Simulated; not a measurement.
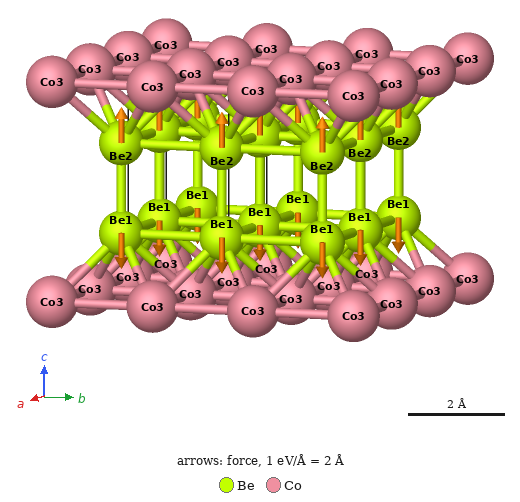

Starting geometry of a crystal of Be2Co (a generated structure, set up in P4/mmm) (coarse preliminary run) with the computed forces as orange arrows. A ball-and-stick model of the cell of the calculation, repeated 3 × 3 × 1 with one cell outlined, seen slightly off an axis.

Computed with an electronic-structure code, DFT PBE, scalar-relativistic, plane waves, PAW.

Input file:
```yaml
crystal:
  lattice:
    - [2.24659039, 0.0, 0.0]
    - [0.0, 2.24659039, 0.0]
    - [0.0, 0.0, 4.63527992]
  atoms:
    - { symbol: Be, position: [0.5, 0.5, 0.29499999] }
    - { symbol: Be, position: [0.5, 0.5, 0.70500001] }
    - { symbol: Co, position: [0.0, 0.0, 0.0], spin: 3.0 }
basis:
  ecutwfc: 420
kpoints:
  mp_grid: { grid: [8, 8, 4] }
hamiltonian:
  xc: pbe
scf:
  occupations: { method: gaussian, width: 0.1 }
  lower_state_search: "off"
output:
  forces: true
  stress: true
  eigenvalues: true
  populations: true
magnetization:
  spin_polarized: true
relax:
  adjacent_minimum: "off"
  f_tol: 0.04
  max_steps: 70
  cell: { stress_tol: 0.4 }
```

Launched with:
```bash
dft run input.yaml --threads 1 --pin off --max-ram 2560MiB --backend cpu --events-out ev --progress --plain --runs-dir out
```

Question: Is this structure relaxed? If not, where do the atoms go?

Answer: It isn't relaxed: the largest force vector, on Be atoms, is 0.38 eV/Å. The atoms end up moving mostly along the starting forces (cosine between the two patterns 1.00). After 11 accepted moves (14 points after the start) the energy has fallen by 1.096 eV per cell of the calculation. Largest force component: 0.38 eV/Å at the start, 0.013 eV/Å at the end. The pressure goes from 53.37 to 0.07 GPa. The line search rejected the trial step at point 6 of the run. The SCF was repeated twice at an unchanged geometry on a basis and grid sized afresh for the cell, which shifted the energy by 69.3 meV per cell of the calculation at most. The largest moves relative to the cell, 0.35 Å, are those of Be1 and Be2. Be1 goes along −c. Co stays in place. The volume changes by +43.3 %, with a = b 2.247 → 2.563 Å (+14.1 %), c 4.635 → 5.101 Å (+10.0 %). Among the contacts that change: Be1–Be2 1.900 → 2.783 Å, Be1–Be2 (another image) 2.735 → 2.318 Å, Be1–Be1 2.247 → 2.563 Å, Co3–Co3 2.247 → 2.563 Å. Bonds break: Be1–Be2 (1.90 → 2.78 Å). Bond angles that change, for instance: Co3–Be1–Co3 98.6° → 114.8°, Co3–Be1–Co3 64.8° → 73.1°. The space group stays P4/mmm (No. 123). The program noted that the starting moments weren't kept. The run may lie on a higher electronic state than the lowest, so the end point isn't shown to be the ground-state structure.

The PBE cell relaxation behind this (3 atoms in its input) took 52 s (wall time) on one thread of Arm Neoverse V2, with a peak memory of 0.31 GiB. The host was shared with other jobs. The program was a development build.
